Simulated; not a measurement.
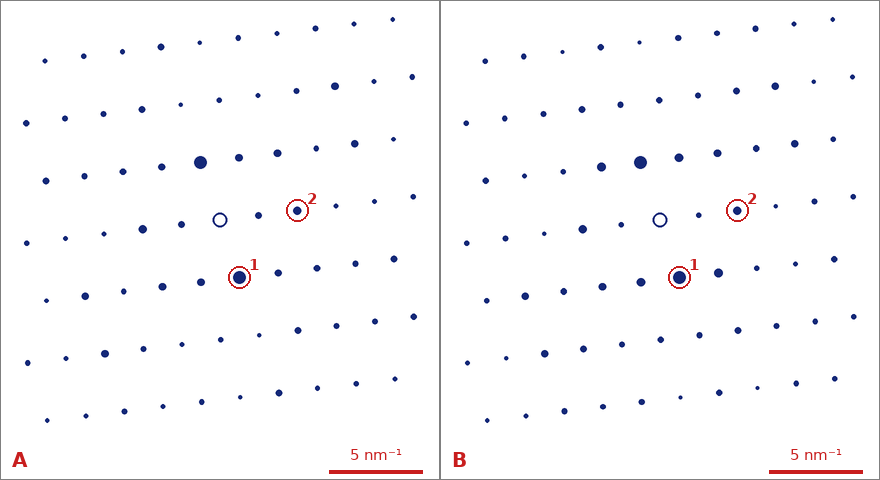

Kinematic electron diffraction patterns (200 kV, B = 0.5 Å², same scale) along [011] of the run's own cell, for the start and the end of one relaxation of Si2HgS4 with DFT, PAW plane waves, pbe. k mesh 5×5×5. The start is a generated model structure, and the relaxation ends in the nearest stationary point of its symmetry, not necessarily the ground state. Spot 1 is -1 1 -1 and spot 2 is -2 0 0 in both.

Start structure:

```
Hg Si S
1.0
     0.00000    5.42681    0.00000
     5.42681    0.00000    0.00000
     2.71341    2.71341   -5.04176
Hg Si S
1 2 4
Direct
  0.00000 0.00000 0.00000
  0.50000 0.50000 0.00000
  0.75000 0.25000 0.50000
  0.40490 0.40920 0.72520
  0.59080 0.13010 0.27480
  0.86990 0.86560 0.72520
  0.13440 0.59510 0.27480
```

Which pattern belongs to the start structure, and which to the relaxed one?

Answer. A is the start: its cell gives d(1) = 3.054 Å, d(2) = 2.389 Å and an angle of 78.0°. The spot positions hardly differ, so the intensities decide: those computed from the start structure match A, and B is the relaxed structure.

Name reflections whose intensity changes strongly on relaxation.

Answer. 2 -1 1 goes from 7.8 to 24 % of the strongest spot; 1 0 0 goes from 8.3 to 2.4 % of the strongest spot.

Summarise the relaxation behind the change.

Answer. The cell was held fixed; with the mean shift removed, the atoms moved by up to 0.31 Å relative to the cell (S most); the space group stayed I-4 (No. 82); the free energy fell by 120 meV an atom.

Cost: the run behind this (7 atoms in its input) took 97 s of wall time on 2 threads of Arm Neoverse V1, with a peak memory of 0.44 GiB. Command: `dft run input.yaml --threads 2 --pin off --max-ram 2560MiB --backend cpu --events-out ev --progress --plain --runs-dir out`. The host was shared with other jobs. The program was a development build.
